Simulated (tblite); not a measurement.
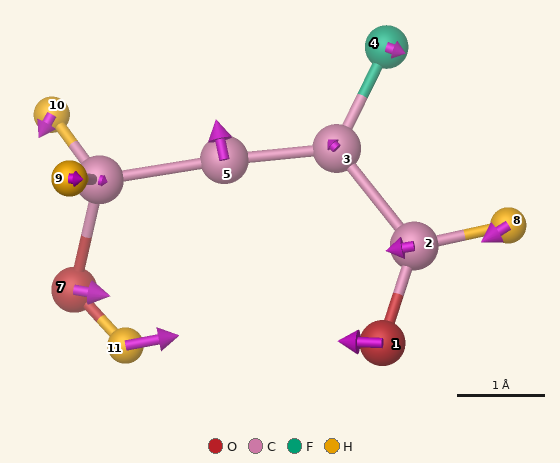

This is a relaxation of C₄H₄FO₂ (multiplicity 2). The starting structure is drawn; purple arrows show the displacements, at their true length. The two geometries are superimposed by the best rigid fit.

A ball-and-stick model, seen face on.

Computed with GFN2-xTB geometry optimisation, gas phase (tblite 0.8.0). 

Question: Describe the change and its energy.

Answer: The energy falls by 0.391 eV in 55 geometry steps. An H atom moves most after the best rigid fit: 0.64 Å. By element the largest moves are H 0.64 Å, O 0.53 Å, C 0.48 Å, F 0.24 Å. Near-neighbour distances that change, for instance: C–F 1.339 → 1.358 Å, C–H 1.089 → 1.106 Å, C–O 1.219 → 1.204 Å, C–H 1.116 → 1.102 Å. Bond angles that change, for instance: C–C–C 176.4° → 139.2°, C–C–O 108.9° → 114.4°, C–C–F 116.8° → 111.6°.

The GFN2-xTB geometry optimisation behind this (11 atoms in its input) took 0.25 s (wall time) on one thread of Arm Neoverse V1, with a peak memory of 0.17 GiB. The host was shared, so the time is rough.
